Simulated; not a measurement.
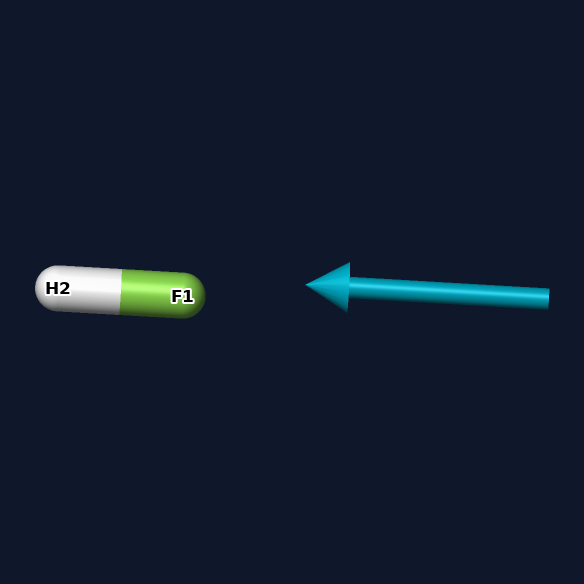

The arrow beside the molecule shows the direction of the dipole moment, from the negative to the positive end (its length means nothing). Computed geometry: PBE0-D4/def2-TZVP optimisation. No frequency run is at hand to confirm it as a minimum. Method: RKS PBE0-D4/def2-TZVP.

Q: How large is the dipole moment?

A: 1.93 D; it points from the side of F1 to the side of H2 (the outermost atoms at the two ends).

Cost: the PBE0-D4/def2-TZVP relaxation behind this (2 atoms in its input) took 0.9 s (wall time) on 2 threads (processor not recorded). The program was a development build.
